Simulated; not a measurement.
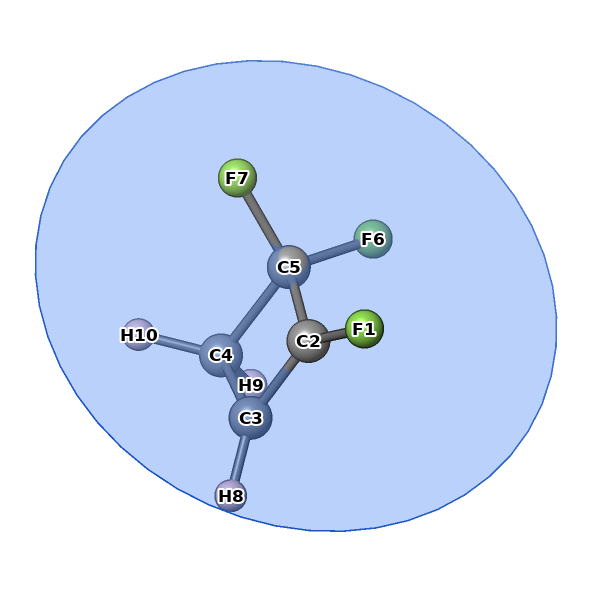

A disc through the centre of mass is drawn in. Distant atoms are faded towards the background colour. The computed structure is the end point of a PBE0-D4/def2-TZVP optimisation.

**Is the plane of the disc a mirror plane of the structure?**

No. The point group is Cs, with 1 mirror plane, and this plane isn't one of its mirror planes.

Run time: a run of the PBE0-D4/def2-TZVP relaxation behind this (10 atoms in its input) took 25 s of wall time on 4 threads of Arm Neoverse V1. The host was shared, and the program was a development build.
